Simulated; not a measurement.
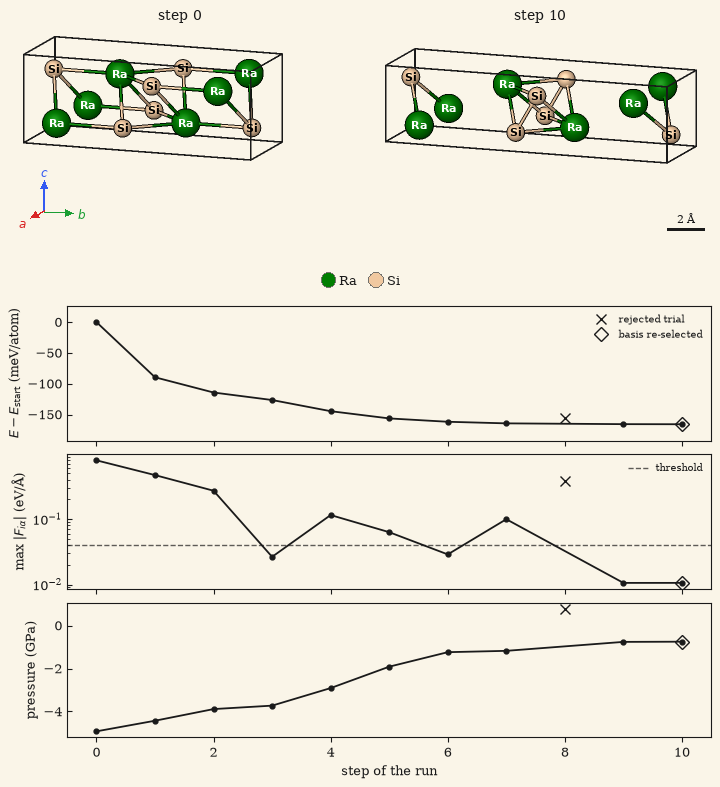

First and last geometry of a relaxation of a crystal of RaSi (built on the CrB type) (coarse preliminary run), with the history of the run. The picture is a ball-and-stick view of the conventional cell (2 times the calculation's cell), seen slightly off an axis. Lengths and directions refer to the drawn axes.

Theory: DFT PBEsol, scalar-relativistic, plane waves, PAW.

Input
```yaml
crystal:
  lattice:
    - [2.4882753972, -6.5753567172, 0.0]
    - [2.4882753972, 6.5753567172, 0.0]
    - [0.0, 0.0, 4.9036955076]
  atoms:
    - { symbol: Ra, position: [0.85475, 0.14525, 0.25] }
    - { symbol: Ra, position: [0.14525, 0.85475, 0.75] }
    - { symbol: Si, position: [0.564, 0.436, 0.25] }
    - { symbol: Si, position: [0.436, 0.564, 0.75] }
basis:
  ecutwfc: 600
  ecutrho_ratio: 5
kpoints:
  mp_grid: { grid: [4, 4, 4] }
hamiltonian:
  xc: pbesol
scf:
  occupations: { method: gaussian, width: 0.05 }
output:
  forces: true
  stress: true
  eigenvalues: true
relax:
  f_tol: 0.04
  max_steps: 40
  cell: { stress_tol: 0.4, fix: [volume] }
```

Run as
```bash
dft run input.yaml --threads 4 --pin off --max-ram 8192MiB --backend cpu --events-out ev --progress --plain --runs-dir out
```

### Read the history and describe the run.

It converged. The largest moves relative to the cell, 0.43 Å, are those of Si3 and Si4. Si3 goes along +b. Largest moves by element: Si 0.43 Å, Ra 0.42 Å. The drawn cell changes at constant volume: a 4.977 → 4.656 Å (−6.4 %), b 13.151 → 16.291 Å (+23.9 %), c 4.904 → 4.231 Å (−13.7 %). Among the contacts that change: Ra1–Si3 3.824 → 5.583 Å, Si3–Si4 2.974 → 2.447 Å, Ra1–Si3 (another image) 3.710 → 3.462 Å, Ra1–Si4 3.653 → 3.417 Å. Near contacts open: Ra1–Si3 (3.82 → 5.58 Å), Ra2–Si4 (3.82 → 5.58 Å). Bond angles that change, for instance: Si3–Ra2–Si3 146.0° → 134.1°, Ra1–Si4–Ra1 146.0° → 134.1°, Si3–Ra2–Si3 84.3° → 76.5°. The space group stays Cmcm (No. 63). Over 8 accepted moves (10 points after the start) the energy falls by 166 meV per atom. The largest force component goes from 0.79 to 0.011 eV/Å. The pressure goes from −4.92 to −0.75 GPa. The line search rejected the trial step at point 8 of the run, counted from 0. At 1 point the geometry stayed and the basis and grid were re-selected for the new cell (energy shift of 0.1 meV per atom at most each time). The run took of the order of 6 core-minutes on a shared host.
